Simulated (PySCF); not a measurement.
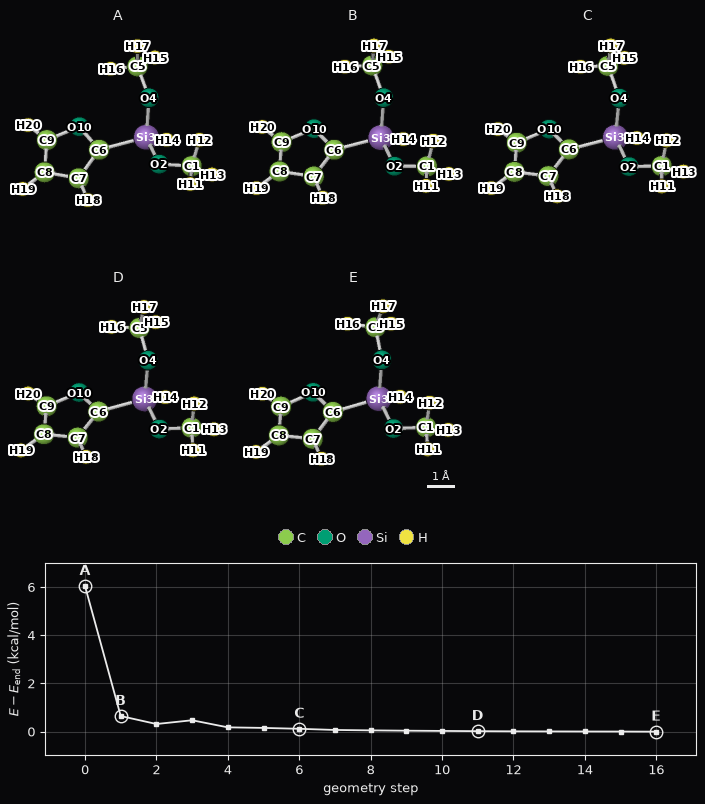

Frames of a relaxation of C$_{6}$H$_{10}$O$_{3}$Si, marked on the history of the run. The picture is a ball-and-stick view, seen at a tilt.

The start comes from GFN2-xTB. Its atoms were then displaced at random by about 0.01 Å.

Computed with PBE0-D3(BJ)/def2-SVP geometry optimisation, gas phase (PySCF). 

> Describe the path.

The largest move after the best rigid fit is that of H17, 0.42 Å. By element the largest moves are H 0.42 Å, O 0.24 Å, C 0.23 Å, Si 0.10 Å. Among the contacts that change: Si3–O4 1.606 → 1.658 Å, O2–Si3 1.601 → 1.648 Å, C1–H13 1.065 → 1.106 Å, C8–H19 1.052 → 1.088 Å. Bond angles that change, for instance: Si3–O4–C5 131.1° → 125.8°, C1–O2–Si3 127.8° → 124.8°, O2–C1–H13 114.2° → 111.8°. Among other motions, torsion angles change about O4–C5 by about 25°. After 16 geometry steps the energy has fallen by 6.04 kcal/mol. Cost: 10 min on 1 thread of Arm Neoverse N1, on a shared host. From step 0 to 1: O10 moves most (0.18 Å), energy −5.40 kcal/mol. From step 1 to 6: H20 moves most (0.12 Å), energy −0.53 kcal/mol. From step 6 to 11: H13 moves most (0.16 Å), energy −0.10 kcal/mol. From step 11 to 16: H17 moves most (0.16 Å), energy −0.02 kcal/mol.
